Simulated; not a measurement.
**Single-point calculation, with input and output: SnH3Br**

- system: SnH3Br, multiplicity 4
- method: UKS B97M-V/def2-mTZVPP

The geometry comes from this level: r2SCAN-D4/def2-TZVP.

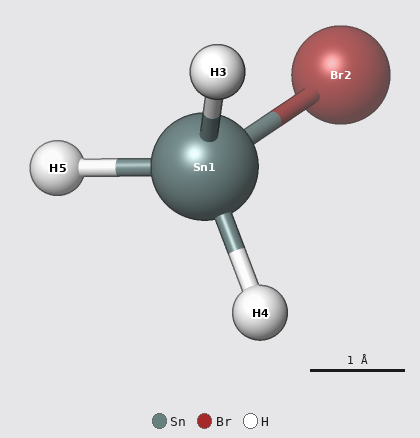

**Figure 1.** The input geometry (ball-and-stick view, seen at a tilt; atoms are numbered from 1 in the order of the input). Sticks mark near contacts. Bond lengths as drawn: Br–Sn 2.49 Å and H–Sn 1.70 Å.

**Input file**
```yaml
crystal:
  periodic: [false, false, false]
  atoms:
    - {symbol: Sn, position_ang: [-0.001117, 0.001977, -0.210533]}
    - {symbol: Br, position_ang: [0.012518, -0.021128, 2.277667]}
    - {symbol: H, position_ang: [1.627262, 0.011186, -0.698069]}
    - {symbol: H, position_ang: [-0.823468, 1.416431, -0.671424]}
    - {symbol: H, position_ang: [-0.815195, -1.408465, -0.697642]}
basis:
  gaussian: {orbitals: def2-mTZVPP, fitting: {mean_field: cc-pVTZ-jkfit}}
magnetization: {spin_polarized: true, initial_magnetization: 3}
hamiltonian: {xc: {name: B97M-V}}
scf: {omitted_lower_state_checks: [starts]}
```

Command:
```bash
dft run in.yaml --threads 4 --pin off --events-out ev --progress --plain --max-ram 3916MiB
```

**What the program printed**
```
Error: a molecule whose nuclei and cores have a total charge of 60 cannot have a net charge of 0 together with 3 unpaired electrons
```

**Outcome**

| quantity | value |
| --- | --- |
| outcome | refused by the program |
| hardware | 4 threads of Intel Xeon @ 2.50GHz, 180 GiB of memory available, shared host |

**Diagnosis**

This input holds a deliberate fault: the charge and multiplicity don't fit the number of electrons. The program refused the input: “a molecule whose nuclei and cores have a total charge of 60 cannot have a net charge of 0 together with 3 unpaired electrons”

The run behind this (5 atoms in its input) lasted 0.21 s of wall time on 4 threads of Intel Xeon at 2.5 GHz. The machine was shared, and the program was a development build.
